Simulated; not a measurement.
## Electronic structure of CH₇AsBNSi (SMILES NB1[SiH2]C1[AsH2]) in real space

```
atom    x (Å)    y (Å)    z (Å)
   N  -0.0818   2.1686  -0.4959
   B   0.1636   0.9443   0.0991
  Si   0.1122  -0.3776   1.5362
   C   1.0291  -0.3322  -0.1434
  As   0.2703  -1.4101  -1.6169
   H  -0.7218   2.8532  -0.1094
   H   0.3629   2.4632  -1.3606
   H  -0.8685  -1.4852   1.7152
   H   0.9604  -0.1785   2.7494
   H   2.1244  -0.2867  -0.2360
   H  -1.1811  -1.0031  -1.3502
   H   0.0698  -2.7284  -0.8631
```

Computed with RKS r2SCAN-D4/def2-SVP.

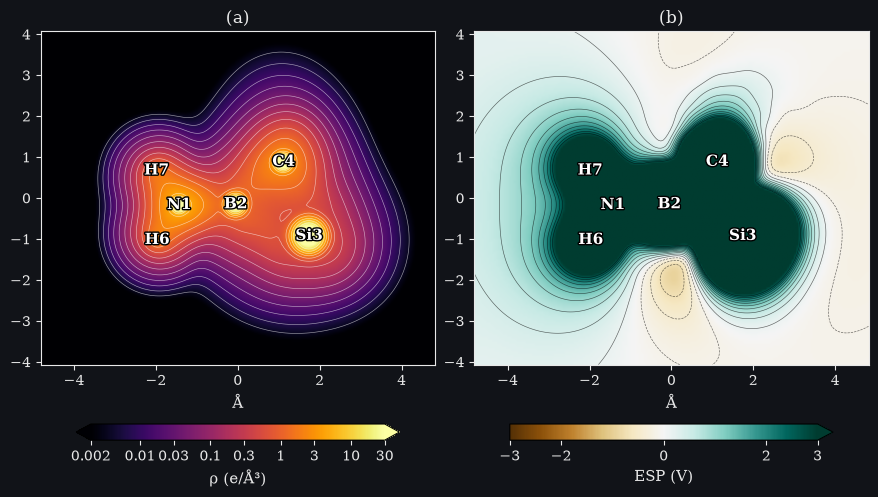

Figure 1. (a) electron density; (b) molecular electrostatic potential on the plane of atoms Si3, B2 and C4.

> What do the fields say about this system?

- The plane passes through N, B, Si, C and H nuclei.
- B–N (1.38 Å): ρ is about 2 e/Å³ halfway.
- C–B (1.56 Å): ρ at the midpoint is about 1.4 e/Å³.
- C–Si (1.91 Å): the density is about 0.82 e/Å³ at the midpoint.
- Si–B (1.95 Å): ρ is about 0.71 e/Å³ halfway.
- N–H (1.01 Å): ρ is about 2.8 e/Å³ halfway.
- In this plane, outside the dense part of the molecule, the potential is most negative (−0.9 V) near N1.

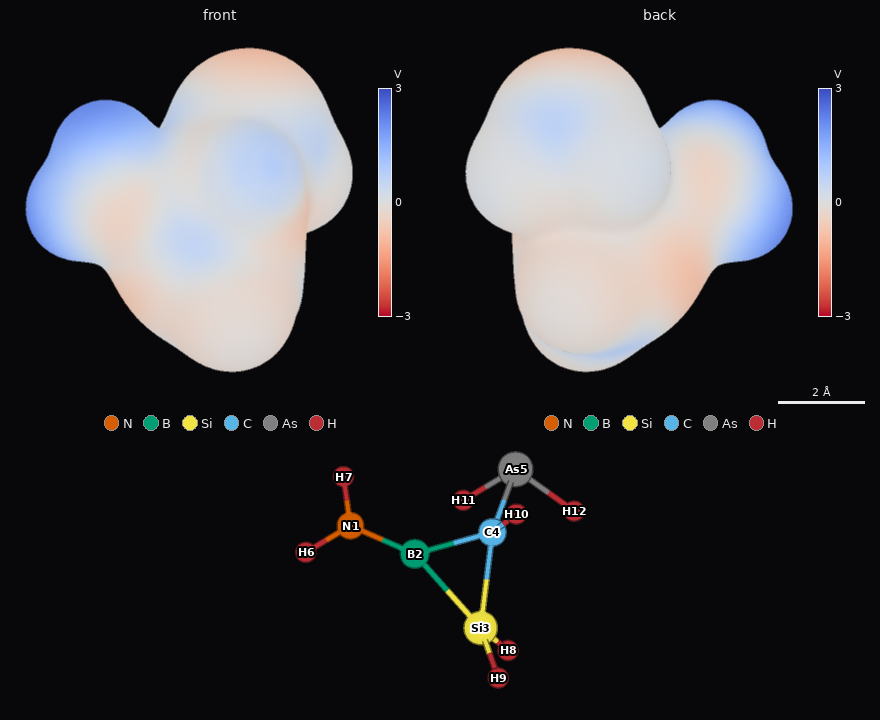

Figure 2. The molecular electrostatic potential painted on the density surface at 0.002 e/bohr³, seen from the front and from behind; red is negative and blue positive. The bare structure is drawn below in the same view.

> Describe the electrostatic potential map.

The most negative region (about −0.8 V) lies over As5, the most positive (about +2.0 V) over H6 and H7.

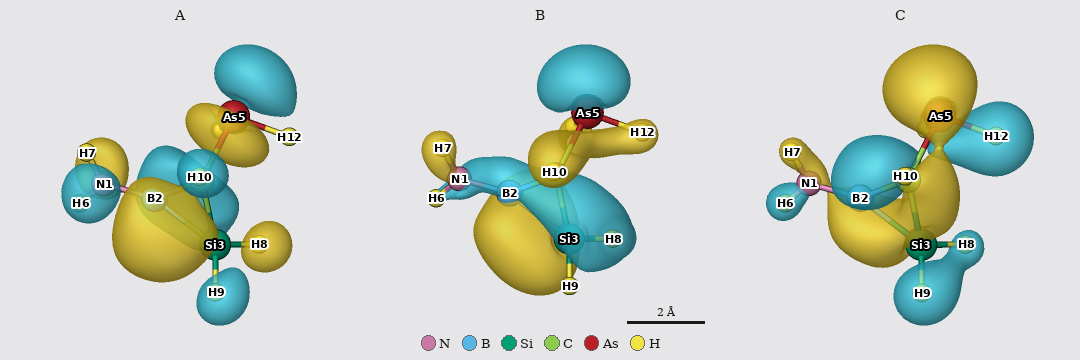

Figure 3. Three frontier orbitals at ±0.08 Å⁻³ᐟ² (yellow and cyan are the two phases), in no order.

> Which picture is the HOMO−1, the HOMO and the LUMO?

C is the HOMO−1 (−6.21 eV). By Hirshfeld shares it lies mainly on As5 (about 30 %), C4 (about 20 %), B2 (about 15 %), Si3 (about 15 %) and H12 (about 10 %). B is the HOMO (−5.32 eV). It lies mainly on Si3 (about 35 %), B2 (about 20 %), As5 (about 15 %) and C4 (about 15 %). A is the LUMO (−1.23 eV). Its weight (Hirshfeld) is mainly on B2 (about 30 %), Si3 (about 20 %), As5 (about 15 %), N1 (about 15 %) and C4 (about 10 %).

> What is the HOMO–LUMO gap?

4.09 eV between the orbital energies.

Time and hardware: the r2SCAN-D4/def2-SVP relaxation behind this (12 atoms in its input) took 65 s of wall time on 2 threads of Intel Xeon Platinum 8581C (Emerald Rapids), with a peak memory of 0.23 GiB. Launch command: `dft run input.yaml --threads 2 --pin off --max-ram 3072MiB --backend cpu --events-out ev --progress --plain --runs-dir out`. The host was shared with other jobs. The program was a development build.
